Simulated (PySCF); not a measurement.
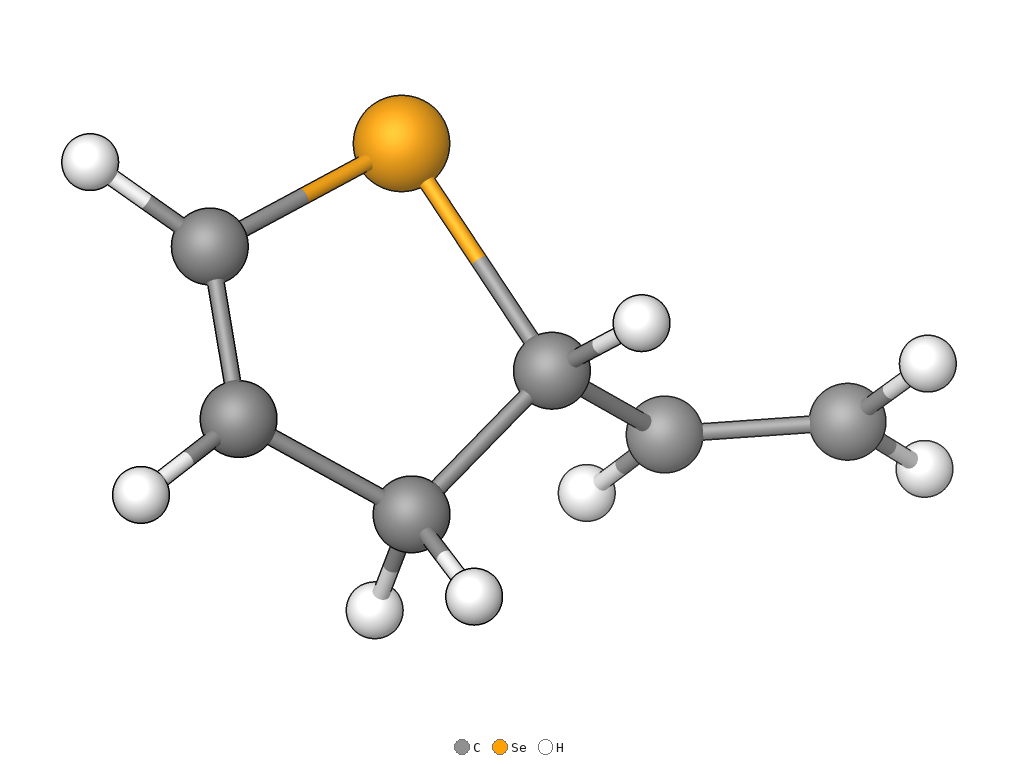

The computed structure is the end point of a GFN2-xTB optimisation. No frequency run is at hand to confirm it as a minimum.

Count the atoms of each element.

Answer. C₆H₈Se, 15 atoms: 6 carbon, 8 hydrogen and 1 selenium.

How many bonds of each kind are drawn?

Answer. 8 C–H, 5 C–C, 2 C–Se.

Give a SMILES string for it.

Answer. C=C[C@@H]1CC=C[Se]1

Which point group does it belong to?

Answer. C1.

More results for the same structure follow; atom numbers are the same in all pictures, views and colours differ.

**Shape**

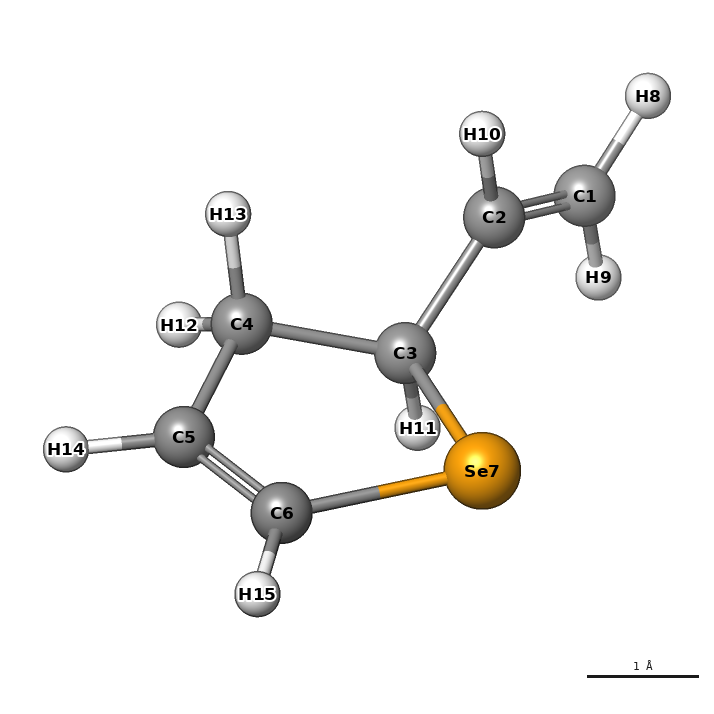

Numbered structure. No frequency run is at hand to confirm it as a minimum.

Give these bond angles: C1–C2–H10, C2–C1–H9, C2–C3–C4, C3–C4–H12, C3–Se7–C6, C4–C3–Se7, C4–C5–C6, C4–C5–H14, C5–C4–H13, C5–C6–H15, C6–C5–H14, Se7–C6–H15.

```csv
angle,degrees
C1–C2–H10,120.5
C2–C1–H9,121.7
C2–C3–C4,114.0
C3–C4–H12,109.6
C3–Se7–C6,86.3
C4–C3–Se7,105.9
C4–C5–C6,117.6
C4–C5–H14,119.1
C5–C4–H13,108.6
C5–C6–H15,126.4
C6–C5–H14,123.2
Se7–C6–H15,118.4
```

**Bond orders**

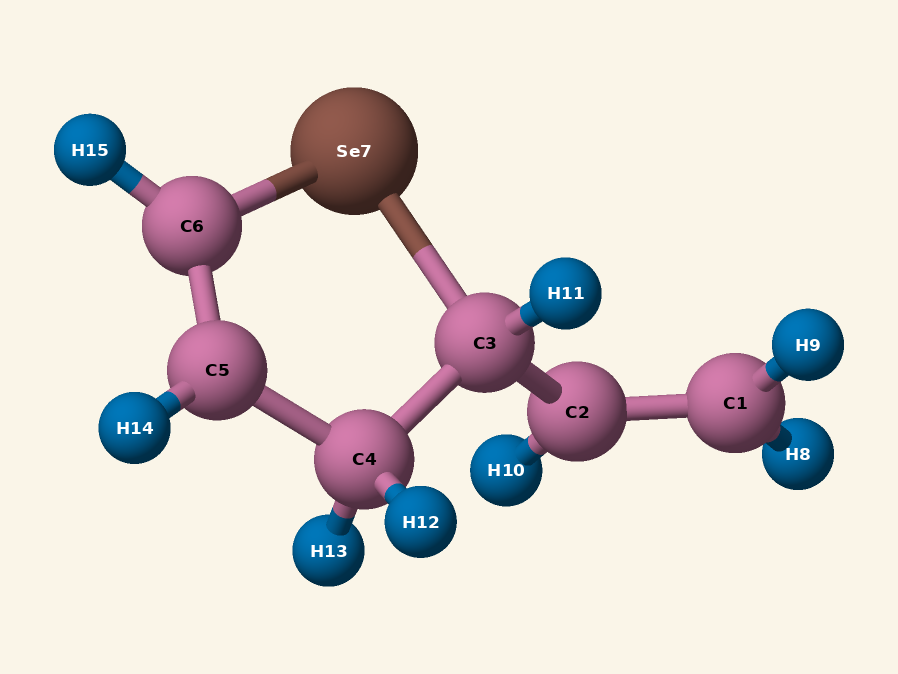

Every bond is drawn as one stick. No frequency run is at hand to confirm it as a minimum. Level of theory: PBE0/pcSseg-1 (PySCF 2.14.0).

List the Mayer bond orders of C1–C2, C2–C3, C3–C4, C3–Se7, C4–C5, C5–C6, C6–Se7 (bonds between heavy atoms, one of each equivalent set).

```csv
bond,Mayer order,length (Å)
C1–C2,1.96,1.322
C2–C3,0.97,1.482
C3–C4,0.95,1.532
C3–Se7,0.98,2.025
C4–C5,1.04,1.498
C5–C6,1.82,1.324
C6–Se7,1.05,1.895
```

**Charges**

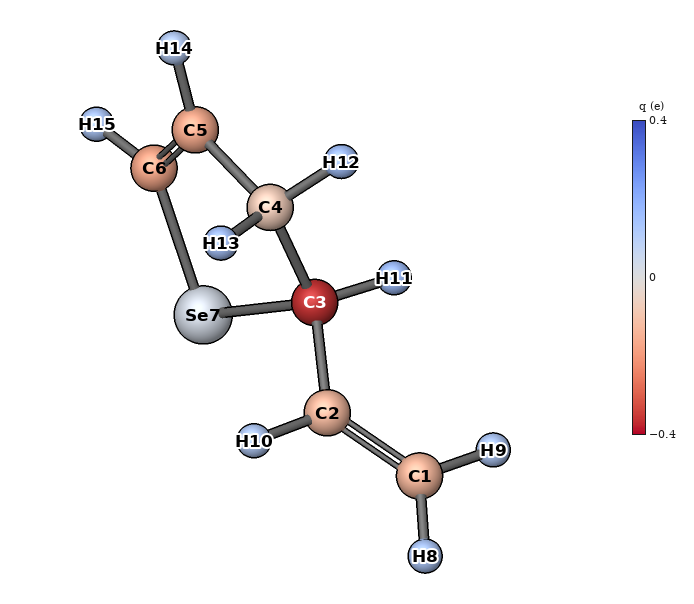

Atoms are coloured by their Mulliken charges. No frequency run is at hand to confirm it as a minimum. Method: PBE0/pcSseg-1, gas phase (PySCF 2.14.0).

Which atom carries the highest charge (most positive or least negative)?

Answer. H11 (0.15 e).

And the lowest?

Answer. C3 (−0.36 e).

Give the Mulliken charges atom by atom.

```tsv
atom	value (e)
C1	−0.13
C2	−0.12
C3	−0.36
C4	−0.07
C5	−0.16
C6	−0.17
Se7	0.03
H8	0.12
H9	0.11
H10	0.11
H11	0.15
H12	0.14
H13	0.14
H14	0.10
H15	0.12
```

**NMR shielding**

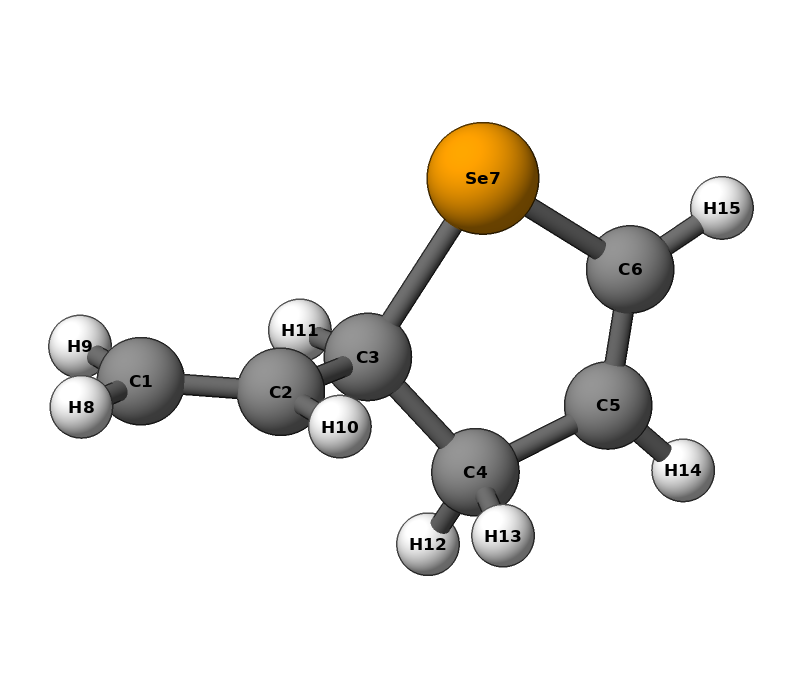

No frequency run is at hand to confirm it as a minimum. Properties computed with GIAO PBE0/pcSseg-1 NMR shielding, non-relativistic, gas phase (PySCF 2.14.0). Principal shieldings σ11 ≤ σ22 ≤ σ33, span Ω = σ33 − σ11, skew κ = 3(σiso − σ22)/Ω.

Give the shielding tensors of the C atoms.

```tsv
atom	σ11	σ22	σ33	σiso	Ω	κ
C1	−45.4	82.6	158.2	65.1	203.6	−0.26
C2	−81.0	54.6	140.9	38.2	221.9	−0.22
C3	75.0	144.9	147.5	122.5	72.5	−0.93
C4	108.3	145.6	165.6	139.8	57.3	−0.30
C5	−37.2	82.5	125.0	56.7	162.2	−0.48
C6	−47.7	66.8	123.5	47.5	171.1	−0.34
```

Shieldings and span in ppm.

**Electronic properties**

No frequency run is at hand to confirm it as a minimum. Method: PBE0/pcSseg-1, gas phase (PySCF 2.14.0).

Estimate the HOMO energy (Kohn–Sham orbital).

Answer. −5.80 eV.

What is the HOMO–LUMO gap?

Answer. 5.35 eV.

Estimate the dipole moment.

Answer. 1.52 D.

Mulliken values depend strongly on the basis set and can even reverse the polarity of a bond. The geometry is semi-empirical. Around Se such bond lengths and angles can be off by a tenth of an ångström or more and by several degrees, and values that hang on the shape move with them.

Time and hardware: the PBE0/pcSseg-1 NMR shielding run behind this (15 atoms in its input) took 42 s on one thread (processor not recorded).
